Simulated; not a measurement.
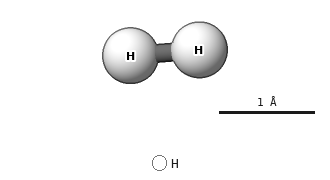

**Figure 1.** The structure (ball-and-stick view, seen at a tilt).

# H2: single-point calculation

H2, computed with RHF/def2-TZVPD.

Figures and captions count atoms from 1; the log counts them from 0 in places.

## Input file
```yaml
crystal:
  periodic: [false, false, false]
  atoms:
    - { symbol: H, position_ang: [-0.15943, 0.346023, 1.824857] }
    - { symbol: H, position_ang: [0.270618, -0.258522, 1.800112] }
basis:
  gaussian: { orbitals: def2-TZVPD }
hamiltonian:
  xc: hf
output:
  forces: true
```

Command:
```bash
dft run input.yaml --threads 1 --pin off --max-ram 2560MiB --backend cpu --events-out ev --progress --plain --runs-dir out
```

## Output
```
Engine: dft, aarch64-unknown-linux-gnu
Functional definition: HF
  exchange = exact_x
  correlation = 0
102 factors; their error is unknown
mean field evaluation 1: about -30.7430 eV, gradient 3.6e0 eV
mean field evaluation 2: about -30.8204 eV, gradient 7.3e-1 eV
mean field evaluation 4: about -30.8211 eV, gradient 1.0e-1 eV
mean field evaluation 8: about -30.7407 eV, gradient 3.6e0 eV
mean field -30.82115016 eV, -1.1326563772 hartree, gradient 5.7e-6 eV, S^2 0.000000; 0 other end points of the search recorded, 0 dependent functions left out
the calculation of the forces begins
reference -30.82115016 eV, -1.1326563772 hartree; 1, 1 occupied and 17, 17 virtual orbitals, 102 factors
Total energy: -30.82115016 eV, -1.1326563772 hartree
Atom 0 at    -0.159430     0.346023     1.824857 Å, force     0.151905    -0.213542    -0.008741 eV/Å
Atom 1 at     0.270618    -0.258522     1.800112 Å, force    -0.151905     0.213542     0.008741 eV/Å
Dipole moment:    -0.000000     0.000000    -0.000000 e Å
```

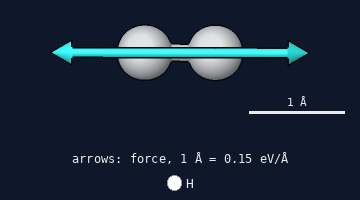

**Figure 2.** Forces on the atoms as teal arrows (ball-and-stick view, seen at a tilt; atoms are numbered from 1 in the order of the input). The largest act on H1, H2 (0.26 eV/Å). The geometry is not a stationary point of this energy.

## Summary

| quantity | value |
| --- | --- |
| outcome | converged |
| total energy | −30.8212 eV |
| mean-field energy | −30.8212 eV |
| largest force (length of the vector) | 0.262 eV/Å |
| hardware | 1 thread of Arm Neoverse V2, 112 GiB of memory available, shared host |
| peak memory | 0.055 GiB |

Time and hardware: the run behind this (2 atoms in its input) took 0.04 s on one thread of Arm Neoverse V2. The machine was shared, and the program was a development build.
